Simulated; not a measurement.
Molecular dynamics of TaH₃Cl₃OF (part 1 of 5)

System: TaH₃Cl₃OF.
Method: RKS PBE-D4/def2-SVP.

It belongs to a series of runs on one base structure; here: dynamics from the highest image of the converged band. Figures and captions count atoms from 1; the log counts them from 0 in places.

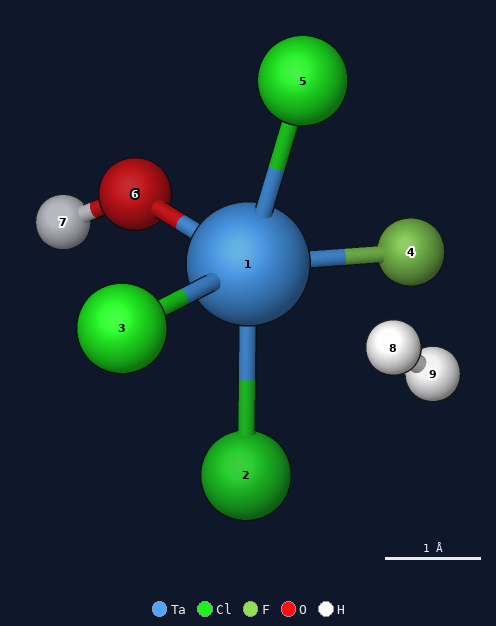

Figure 1. The input geometry (ball-and-stick view, seen at an oblique angle; atoms are numbered from 1 in the order of the input). Sticks mark near contacts. Bond lengths as drawn: Cl–Ta 2.34 to 2.36 Å, F–Ta 1.90 Å, H–H 0.77 Å, H–O 0.97 Å and O–Ta 1.86 Å.

## Input
```yaml
crystal:
  periodic: [false, false, false]
  atoms:
    - { symbol: Ta, position_ang: [-0.082288, 0.003248, 0.267462] }
    - { symbol: Cl, position_ang: [1.994686, -1.106689, 0.359936] }
    - { symbol: Cl, position_ang: [-0.038261, 0.137836, 2.607785] }
    - { symbol: F, position_ang: [0.49359, 0.671184, -1.41115] }
    - { symbol: Cl, position_ang: [-1.689788, 1.713677, 0.243263] }
    - { symbol: O, position_ang: [-1.169862, -1.457423, -0.110908] }
    - { symbol: H, position_ang: [-1.166181, -2.418338, 0.04632] }
    - { symbol: H, position_ang: [1.241862, 2.137996, 0.996518] }
    - { symbol: H, position_ang: [1.681239, 1.95191, 0.389076] }
basis:
  gaussian: { orbitals: def2-SVP }
hamiltonian:
  xc: pbe
  dispersion: d4
md:
  timestep: 0.5
  n_steps: 200
  ensemble: nve
  temperature: 100.0
  initial_velocities: maxwell_boltzmann
  seed: 9400
```

Run as:
```bash
dft run input.yaml --threads 4 --pin off --max-ram 5120MiB --backend cpu --events-out ev --progress --plain --runs-dir out
```

## Output
```
Engine: dft, aarch64-unknown-linux-gnu
Functional definition: PBE
  parameter kappa = 0.804
  parameter beta = 0.06672455060314922
  exchange = pbe_x(kappa = kappa, mu = beta*pi^2/3)
  correlation = pbe_c(beta = beta)
1354 factors; their error is unknown
mean field evaluation 1: about -43897.1173 eV, gradient 6.8e1 eV
mean field evaluation 2: about -43713.7265 eV, gradient 2.9e2 eV
mean field evaluation 4: about -43905.1498 eV, gradient 1.3e1 eV
mean field evaluation 8: about -43905.4882 eV, gradient 2.5e-1 eV
mean field evaluation 16: about -43905.4096 eV, gradient 9.2e-4 eV
mean field -43905.40955389 eV, -1613.4940409502 hartree, gradient 1.4e-5 eV, S^2 0.000000; 0 other end points of the search recorded, 0 dependent functions left out
the calculation of the forces begins
reference -43905.40962025 eV, -1613.4940433886 hartree; 42, 42 occupied and 87, 87 virtual orbitals, 1354 factors
md step     0: t =     0.00 fs  T =   100.0 K  F+E_penalty+E_count = -43905.68216541 eV  E_kin = 0.090482 eV  conserved = -43905.59168341 eV  (31 SCF iters)
these checks for a lower state are left out or cut short: starts, cluster_reference, orbital_swaps, neighbouring_geometries, increment
1354 factors; their error is unknown
mean field -43905.40788580 eV, -1613.4939796489 hartree, gradient 1.8e-5 eV, S^2 0.000000; 0 other end points of the search recorded, 0 dependent functions left out
the calculation of the forces begins
reference -43905.40795215 eV, -1613.4939820871 hartree; 42, 42 occupied and 87, 87 virtual orbitals, 1354 factors
md step     1: t =     0.50 fs  T =    98.3 K  F+E_penalty+E_count = -43905.68059906 eV  E_kin = 0.088965 eV  conserved = -43905.59163438 eV  (33 SCF iters)
[... from here on the SCF iterations and repeated set-up lines of each step are left out, up to the last step ...]
md step     2: t =     1.00 fs  T =    94.1 K  F+E_penalty+E_count = -43905.67670741 eV  E_kin = 0.085183 eV  conserved = -43905.59152491 eV  (33 SCF iters)
md step     3: t =     1.50 fs  T =    89.3 K  F+E_penalty+E_count = -43905.67218234 eV  E_kin = 0.080774 eV  conserved = -43905.59140795 eV  (33 SCF iters)
md step     4: t =     2.00 fs  T =    85.7 K  F+E_penalty+E_count = -43905.66885341 eV  E_kin = 0.077522 eV  conserved = -43905.59133189 eV  (33 SCF iters)
md step     5: t =     2.50 fs  T =    84.6 K  F+E_penalty+E_count = -43905.66791684 eV  E_kin = 0.076591 eV  conserved = -43905.59132573 eV  (32 SCF iters)
md step     6: t =     3.00 fs  T =    86.3 K  F+E_penalty+E_count = -43905.66947115 eV  E_kin = 0.078079 eV  conserved = -43905.59139175 eV  (33 SCF iters)
md step     7: t =     3.50 fs  T =    89.5 K  F+E_penalty+E_count = -43905.67247911 eV  E_kin = 0.080974 eV  conserved = -43905.59150535 eV  (33 SCF iters)
md step     8: t =     4.00 fs  T =    92.3 K  F+E_penalty+E_count = -43905.67516514 eV  E_kin = 0.083545 eV  conserved = -43905.59162021 eV  (34 SCF iters)
md step     9: t =     4.50 fs  T =    92.9 K  F+E_penalty+E_count = -43905.67575439 eV  E_kin = 0.084072 eV  conserved = -43905.59168199 eV  (33 SCF iters)
md step    10: t =     5.00 fs  T =    90.3 K  F+E_penalty+E_count = -43905.67331964 eV  E_kin = 0.081667 eV  conserved = -43905.59165246 eV  (33 SCF iters)
md step    11: t =     5.50 fs  T =    84.9 K  F+E_penalty+E_count = -43905.66835497 eV  E_kin = 0.076819 eV  conserved = -43905.59153599 eV  (34 SCF iters)
md step    12: t =     6.00 fs  T =    78.8 K  F+E_penalty+E_count = -43905.66267851 eV  E_kin = 0.071289 eV  conserved = -43905.59138986 eV  (33 SCF iters)
md step    13: t =     6.50 fs  T =    74.3 K  F+E_penalty+E_count = -43905.65853934 eV  E_kin = 0.067241 eV  conserved = -43905.59129806 eV  (32 SCF iters)
md step    14: t =     7.00 fs  T =    73.0 K  F+E_penalty+E_count = -43905.65734196 eV  E_kin = 0.066025 eV  conserved = -43905.59131711 eV  (32 SCF iters)
md step    15: t =     7.50 fs  T =    74.5 K  F+E_penalty+E_count = -43905.65880063 eV  E_kin = 0.067367 eV  conserved = -43905.59143391 eV  (32 SCF iters)
md step    16: t =     8.00 fs  T =    76.9 K  F+E_penalty+E_count = -43905.66113340 eV  E_kin = 0.069558 eV  conserved = -43905.59157580 eV  (33 SCF iters)
md step    17: t =     8.50 fs  T =    77.9 K  F+E_penalty+E_count = -43905.66215256 eV  E_kin = 0.070490 eV  conserved = -43905.59166279 eV  (32 SCF iters)
md step    18: t =     9.00 fs  T =    76.1 K  F+E_penalty+E_count = -43905.66048554 eV  E_kin = 0.068830 eV  conserved = -43905.59165583 eV  (32 SCF iters)
md step    19: t =     9.50 fs  T =    71.4 K  F+E_penalty+E_count = -43905.65619535 eV  E_kin = 0.064626 eV  conserved = -43905.59156944 eV  (33 SCF iters)
md step    20: t =    10.00 fs  T =    65.4 K  F+E_penalty+E_count = -43905.65058947 eV  E_kin = 0.059138 eV  conserved = -43905.59145104 eV  (32 SCF iters)
md step    21: t =    10.50 fs  T =    59.8 K  F+E_penalty+E_count = -43905.64549627 eV  E_kin = 0.054143 eV  conserved = -43905.59135346 eV  (32 SCF iters)
md step    22: t =    11.00 fs  T =    56.5 K  F+E_penalty+E_count = -43905.64243826 eV  E_kin = 0.051124 eV  conserved = -43905.59131393 eV  (33 SCF iters)
md step    23: t =    11.50 fs  T =    56.0 K  F+E_penalty+E_count = -43905.64203563 eV  E_kin = 0.050691 eV  conserved = -43905.59134505 eV  (32 SCF iters)
md step    24: t =    12.00 fs  T =    57.9 K  F+E_penalty+E_count = -43905.64379984 eV  E_kin = 0.052366 eV  conserved = -43905.59143379 eV  (32 SCF iters)
md step    25: t =    12.50 fs  T =    60.6 K  F+E_penalty+E_count = -43905.64634248 eV  E_kin = 0.054797 eV  conserved = -43905.59154543 eV  (32 SCF iters)
md step    26: t =    13.00 fs  T =    62.2 K  F+E_penalty+E_count = -43905.64793166 eV  E_kin = 0.056299 eV  conserved = -43905.59163264 eV  (33 SCF iters)
md step    27: t =    13.50 fs  T =    61.4 K  F+E_penalty+E_count = -43905.64723884 eV  E_kin = 0.055587 eV  conserved = -43905.59165202 eV  (32 SCF iters)
md step    28: t =    14.00 fs  T =    57.9 K  F+E_penalty+E_count = -43905.64400911 eV  E_kin = 0.052424 eV  conserved = -43905.59158551 eV  (33 SCF iters)
md step    29: t =    14.50 fs  T =    52.9 K  F+E_penalty+E_count = -43905.63931407 eV  E_kin = 0.047855 eV  conserved = -43905.59145921 eV  (33 SCF iters)
md step    30: t =    15.00 fs  T =    48.4 K  F+E_penalty+E_count = -43905.63512266 eV  E_kin = 0.043783 eV  conserved = -43905.59133980 eV  (33 SCF iters)
md step    31: t =    15.50 fs  T =    46.4 K  F+E_penalty+E_count = -43905.63327276 eV  E_kin = 0.041974 eV  conserved = -43905.59129852 eV  (31 SCF iters)
md step    32: t =    16.00 fs  T =    47.6 K  F+E_penalty+E_count = -43905.63439727 eV  E_kin = 0.043036 eV  conserved = -43905.59136174 eV  (33 SCF iters)
md step    33: t =    16.50 fs  T =    50.9 K  F+E_penalty+E_count = -43905.63753146 eV  E_kin = 0.046041 eV  conserved = -43905.59149035 eV  (33 SCF iters)
md step    34: t =    17.00 fs  T =    54.3 K  F+E_penalty+E_count = -43905.64069943 eV  E_kin = 0.049091 eV  conserved = -43905.59160835 eV  (32 SCF iters)
md step    35: t =    17.50 fs  T =    55.7 K  F+E_penalty+E_count = -43905.64206141 eV  E_kin = 0.050407 eV  conserved = -43905.59165483 eV  (33 SCF iters)
md step    36: t =    18.00 fs  T =    54.4 K  F+E_penalty+E_count = -43905.64085452 eV  E_kin = 0.049239 eV  conserved = -43905.59161596 eV  (32 SCF iters)
md step    37: t =    18.50 fs  T =    51.0 K  F+E_penalty+E_count = -43905.63763329 eV  E_kin = 0.046112 eV  conserved = -43905.59152097 eV  (32 SCF iters)
md step    38: t =    19.00 fs  T =    46.9 K  F+E_penalty+E_count = -43905.63384277 eV  E_kin = 0.042425 eV  conserved = -43905.59141754 eV  (32 SCF iters)
md step    39: t =    19.50 fs  T =    43.9 K  F+E_penalty+E_count = -43905.63108410 eV  E_kin = 0.039736 eV  conserved = -43905.59134792 eV  (33 SCF iters)
md step    40: t =    20.00 fs  T =    43.2 K  F+E_penalty+E_count = -43905.63044434 eV  E_kin = 0.039108 eV  conserved = -43905.59133598 eV  (31 SCF iters)
md step    41: t =    20.50 fs  T =    45.0 K  F+E_penalty+E_count = -43905.63210814 eV  E_kin = 0.040724 eV  conserved = -43905.59138411 eV  (32 SCF iters)
md step    42: t =    21.00 fs  T =    48.5 K  F+E_penalty+E_count = -43905.63531545 eV  E_kin = 0.043841 eV  conserved = -43905.59147483 eV  (33 SCF iters)
md step    43: t =    21.50 fs  T =    52.0 K  F+E_penalty+E_count = -43905.63864296 eV  E_kin = 0.047068 eV  conserved = -43905.59157486 eV  (32 SCF iters)
md step    44: t =    22.00 fs  T =    54.0 K  F+E_penalty+E_count = -43905.64054128 eV  E_kin = 0.048899 eV  conserved = -43905.59164213 eV  (33 SCF iters)
md step    45: t =    22.50 fs  T =    53.4 K  F+E_penalty+E_count = -43905.63999924 eV  E_kin = 0.048359 eV  conserved = -43905.59164020 eV  (33 SCF iters)
md step    46: t =    23.00 fs  T =    50.3 K  F+E_penalty+E_count = -43905.63709621 eV  E_kin = 0.045536 eV  conserved = -43905.59155982 eV  (33 SCF iters)
md step    47: t =    23.50 fs  T =    46.1 K  F+E_penalty+E_count = -43905.63311398 eV  E_kin = 0.041678 eV  conserved = -43905.59143578 eV  (32 SCF iters)
md step    48: t =    24.00 fs  T =    42.7 K  F+E_penalty+E_count = -43905.62998198 eV  E_kin = 0.038645 eV  conserved = -43905.59133653 eV  (33 SCF iters)
md step    49: t =    24.50 fs  T =    41.9 K  F+E_penalty+E_count = -43905.62922980 eV  E_kin = 0.037907 eV  conserved = -43905.59132312 eV  (33 SCF iters)
md step    50: t =    25.00 fs  T =    43.8 K  F+E_penalty+E_count = -43905.63107065 eV  E_kin = 0.039666 eV  conserved = -43905.59140430 eV  (32 SCF iters)
md step    51: t =    25.50 fs  T =    47.2 K  F+E_penalty+E_count = -43905.63427144 eV  E_kin = 0.042742 eV  conserved = -43905.59152918 eV  (32 SCF iters)
md step    52: t =    26.00 fs  T =    50.0 K  F+E_penalty+E_count = -43905.63691171 eV  E_kin = 0.045286 eV  conserved = -43905.59162557 eV  (33 SCF iters)
md step    53: t =    26.50 fs  T =    50.7 K  F+E_penalty+E_count = -43905.63747723 eV  E_kin = 0.045830 eV  conserved = -43905.59164711 eV  (32 SCF iters)
md step    54: t =    27.00 fs  T =    48.6 K  F+E_penalty+E_count = -43905.63558687 eV  E_kin = 0.043994 eV  conserved = -43905.59159300 eV  (32 SCF iters)
md step    55: t =    27.50 fs  T =    44.8 K  F+E_penalty+E_count = -43905.63203513 eV  E_kin = 0.040539 eV  conserved = -43905.59149627 eV  (33 SCF iters)
md step    56: t =    28.00 fs  T =    40.8 K  F+E_penalty+E_count = -43905.62830061 eV  E_kin = 0.036900 eV  conserved = -43905.59140042 eV  (33 SCF iters)
md step    57: t =    28.50 fs  T =    38.2 K  F+E_penalty+E_count = -43905.62586917 eV  E_kin = 0.034528 eV  conserved = -43905.59134128 eV  (33 SCF iters)
md step    58: t =    29.00 fs  T =    37.9 K  F+E_penalty+E_count = -43905.62566009 eV  E_kin = 0.034321 eV  conserved = -43905.59133892 eV  (32 SCF iters)
md step    59: t =    29.50 fs  T =    40.1 K  F+E_penalty+E_count = -43905.62770006 eV  E_kin = 0.036305 eV  conserved = -43905.59139509 eV  (32 SCF iters)
md step    60: t =    30.00 fs  T =    43.8 K  F+E_penalty+E_count = -43905.63109827 eV  E_kin = 0.039606 eV  conserved = -43905.59149187 eV  (33 SCF iters)
md step    61: t =    30.50 fs  T =    47.2 K  F+E_penalty+E_count = -43905.63434319 eV  E_kin = 0.042751 eV  conserved = -43905.59159224 eV  (32 SCF iters)
md step    62: t =    31.00 fs  T =    48.9 K  F+E_penalty+E_count = -43905.63589654 eV  E_kin = 0.044248 eV  conserved = -43905.59164861 eV  (32 SCF iters)
md step    63: t =    31.50 fs  T =    47.9 K  F+E_penalty+E_count = -43905.63493225 eV  E_kin = 0.043308 eV  conserved = -43905.59162396 eV  (32 SCF iters)
md step    64: t =    32.00 fs  T =    44.6 K  F+E_penalty+E_count = -43905.63188499 eV  E_kin = 0.040366 eV  conserved = -43905.59151929 eV  (32 SCF iters)
md step    65: t =    32.50 fs  T =    40.9 K  F+E_penalty+E_count = -43905.62840261 eV  E_kin = 0.037017 eV  conserved = -43905.59138602 eV  (33 SCF iters)
md step    66: t =    33.00 fs  T =    38.9 K  F+E_penalty+E_count = -43905.62654374 eV  E_kin = 0.035242 eV  conserved = -43905.59130221 eV  (33 SCF iters)
md step    67: t =    33.50 fs  T =    40.1 K  F+E_penalty+E_count = -43905.62759584 eV  E_kin = 0.036276 eV  conserved = -43905.59132030 eV  (33 SCF iters)
md step    68: t =    34.00 fs  T =    44.1 K  F+E_penalty+E_count = -43905.63128870 eV  E_kin = 0.039860 eV  conserved = -43905.59142847 eV  (32 SCF iters)
md step    69: t =    34.50 fs  T =    49.1 K  F+E_penalty+E_count = -43905.63596939 eV  E_kin = 0.044409 eV  conserved = -43905.59156035 eV  (32 SCF iters)
md step    70: t =    35.00 fs  T =    53.0 K  F+E_penalty+E_count = -43905.63959491 eV  E_kin = 0.047951 eV  conserved = -43905.59164386 eV  (33 SCF iters)
md step    71: t =    35.50 fs  T =    54.4 K  F+E_penalty+E_count = -43905.64083578 eV  E_kin = 0.049192 eV  conserved = -43905.59164341 eV  (33 SCF iters)
md step    72: t =    36.00 fs  T =    53.1 K  F+E_penalty+E_count = -43905.63964905 eV  E_kin = 0.048080 eV  conserved = -43905.59156920 eV  (32 SCF iters)
md step    73: t =    36.50 fs  T =    50.5 K  F+E_penalty+E_count = -43905.63715011 eV  E_kin = 0.045689 eV  conserved = -43905.59146067 eV  (33 SCF iters)
md step    74: t =    37.00 fs  T =    48.2 K  F+E_penalty+E_count = -43905.63501275 eV  E_kin = 0.043648 eV  conserved = -43905.59136427 eV  (33 SCF iters)
md step    75: t =    37.50 fs  T =    48.0 K  F+E_penalty+E_count = -43905.63473665 eV  E_kin = 0.043419 eV  conserved = -43905.59131763 eV  (32 SCF iters)
md step    76: t =    38.00 fs  T =    50.5 K  F+E_penalty+E_count = -43905.63704526 eV  E_kin = 0.045705 eV  conserved = -43905.59134006 eV  (32 SCF iters)
md step    77: t =    38.50 fs  T =    55.4 K  F+E_penalty+E_count = -43905.64157869 eV  E_kin = 0.050152 eV  conserved = -43905.59142658 eV  (33 SCF iters)
md step    78: t =    39.00 fs  T =    61.3 K  F+E_penalty+E_count = -43905.64698166 eV  E_kin = 0.055436 eV  conserved = -43905.59154572 eV  (33 SCF iters)
md step    79: t =    39.50 fs  T =    66.1 K  F+E_penalty+E_count = -43905.65141175 eV  E_kin = 0.059766 eV  conserved = -43905.59164578 eV  (32 SCF iters)
md step    80: t =    40.00 fs  T =    68.2 K  F+E_penalty+E_count = -43905.65335267 eV  E_kin = 0.061679 eV  conserved = -43905.59167396 eV  (33 SCF iters)
md step    81: t =    40.50 fs  T =    67.2 K  F+E_penalty+E_count = -43905.65242076 eV  E_kin = 0.060815 eV  conserved = -43905.59160578 eV  (32 SCF iters)
md step    82: t =    41.00 fs  T =    64.4 K  F+E_penalty+E_count = -43905.64971460 eV  E_kin = 0.058246 eV  conserved = -43905.59146886 eV  (33 SCF iters)
md step    83: t =    41.50 fs  T =    61.9 K  F+E_penalty+E_count = -43905.64736353 eV  E_kin = 0.056025 eV  conserved = -43905.59133832 eV  (32 SCF iters)
md step    84: t =    42.00 fs  T =    62.0 K  F+E_penalty+E_count = -43905.64737409 eV  E_kin = 0.056081 eV  conserved = -43905.59129358 eV  (32 SCF iters)
md step    85: t =    42.50 fs  T =    65.3 K  F+E_penalty+E_count = -43905.65043264 eV  E_kin = 0.059070 eV  conserved = -43905.59136289 eV  (32 SCF iters)
md step    86: t =    43.00 fs  T =    70.7 K  F+E_penalty+E_count = -43905.65548125 eV  E_kin = 0.063979 eV  conserved = -43905.59150274 eV  (32 SCF iters)
md step    87: t =    43.50 fs  T =    76.0 K  F+E_penalty+E_count = -43905.66036685 eV  E_kin = 0.068736 eV  conserved = -43905.59163108 eV  (33 SCF iters)
md step    88: t =    44.00 fs  T =    78.9 K  F+E_penalty+E_count = -43905.66308358 eV  E_kin = 0.071402 eV  conserved = -43905.59168205 eV  (32 SCF iters)
md step    89: t =    44.50 fs  T =    78.6 K  F+E_penalty+E_count = -43905.66279392 eV  E_kin = 0.071155 eV  conserved = -43905.59163890 eV  (32 SCF iters)
md step    90: t =    45.00 fs  T =    75.8 K  F+E_penalty+E_count = -43905.66011573 eV  E_kin = 0.068584 eV  conserved = -43905.59153133 eV  (32 SCF iters)
md step    91: t =    45.50 fs  T =    72.1 K  F+E_penalty+E_count = -43905.65668875 eV  E_kin = 0.065277 eV  conserved = -43905.59141166 eV  (33 SCF iters)
md step    92: t =    46.00 fs  T =    69.7 K  F+E_penalty+E_count = -43905.65436407 eV  E_kin = 0.063033 eV  conserved = -43905.59133078 eV  (31 SCF iters)
md step    93: t =    46.50 fs  T =    69.7 K  F+E_penalty+E_count = -43905.65440077 eV  E_kin = 0.063080 eV  conserved = -43905.59132067 eV  (31 SCF iters)
md step    94: t =    47.00 fs  T =    72.5 K  F+E_penalty+E_count = -43905.65695484 eV  E_kin = 0.065569 eV  conserved = -43905.59138560 eV  (31 SCF iters)
md step    95: t =    47.50 fs  T =    76.8 K  F+E_penalty+E_count = -43905.66101200 eV  E_kin = 0.069511 eV  conserved = -43905.59150053 eV  (33 SCF iters)
md step    96: t =    48.00 fs  T =    80.9 K  F+E_penalty+E_count = -43905.66478920 eV  E_kin = 0.073172 eV  conserved = -43905.59161739 eV  (33 SCF iters)
md step    97: t =    48.50 fs  T =    82.7 K  F+E_penalty+E_count = -43905.66649543 eV  E_kin = 0.074815 eV  conserved = -43905.59168091 eV  (32 SCF iters)
md step    98: t =    49.00 fs  T =    81.3 K  F+E_penalty+E_count = -43905.66519393 eV  E_kin = 0.073542 eV  conserved = -43905.59165222 eV  (33 SCF iters)
md step    99: t =    49.50 fs  T =    77.2 K  F+E_penalty+E_count = -43905.66138183 eV  E_kin = 0.069846 eV  conserved = -43905.59153555 eV  (30 SCF iters)
md step   100: t =    50.00 fs  T =    72.4 K  F+E_penalty+E_count = -43905.65689332 eV  E_kin = 0.065505 eV  conserved = -43905.59138811 eV  (32 SCF iters)
md step   101: t =    50.50 fs  T =    69.3 K  F+E_penalty+E_count = -43905.65400297 eV  E_kin = 0.062708 eV  conserved = -43905.59129509 eV  (31 SCF iters)
md step   102: t =    51.00 fs  T =    69.4 K  F+E_penalty+E_count = -43905.65413283 eV  E_kin = 0.062818 eV  conserved = -43905.59131437 eV  (31 SCF iters)
md step   103: t =    51.50 fs  T =    72.4 K  F+E_penalty+E_count = -43905.65698285 eV  E_kin = 0.065549 eV  conserved = -43905.59143421 eV  (32 SCF iters)
md step   104: t =    52.00 fs  T =    76.4 K  F+E_penalty+E_count = -43905.66071265 eV  E_kin = 0.069132 eV  conserved = -43905.59158044 eV  (33 SCF iters)
md step   105: t =    52.50 fs  T =    78.9 K  F+E_penalty+E_count = -43905.66305513 eV  E_kin = 0.071385 eV  conserved = -43905.59167027 eV  (33 SCF iters)
md step   106: t =    53.00 fs  T =    78.4 K  F+E_penalty+E_count = -43905.66258278 eV  E_kin = 0.070920 eV  conserved = -43905.59166241 eV  (33 SCF iters)
md step   107: t =    53.50 fs  T =    74.9 K  F+E_penalty+E_count = -43905.65936355 eV  E_kin = 0.067792 eV  conserved = -43905.59157140 eV  (33 SCF iters)
md step   108: t =    54.00 fs  T =    70.0 K  F+E_penalty+E_count = -43905.65476661 eV  E_kin = 0.063319 eV  conserved = -43905.59144790 eV  (32 SCF iters)
md step   109: t =    54.50 fs  T =    65.6 K  F+E_penalty+E_count = -43905.65069391 eV  E_kin = 0.059346 eV  conserved = -43905.59134831 eV  (33 SCF iters)
md step   110: t =    55.00 fs  T =    63.4 K  F+E_penalty+E_count = -43905.64869999 eV  E_kin = 0.057389 eV  conserved = -43905.59131131 eV  (32 SCF iters)
md step   111: t =    55.50 fs  T =    64.1 K  F+E_penalty+E_count = -43905.64937144 eV  E_kin = 0.058023 eV  conserved = -43905.59134816 eV  (31 SCF iters)
```

Time and hardware: the PBE-D4/def2-SVP dynamics run behind this (9 atoms in its input) took 5.9 min on 4 threads of Arm Neoverse V2, with a peak memory of 0.2 GiB. The host was shared, so the time is rough. The program was a development build.
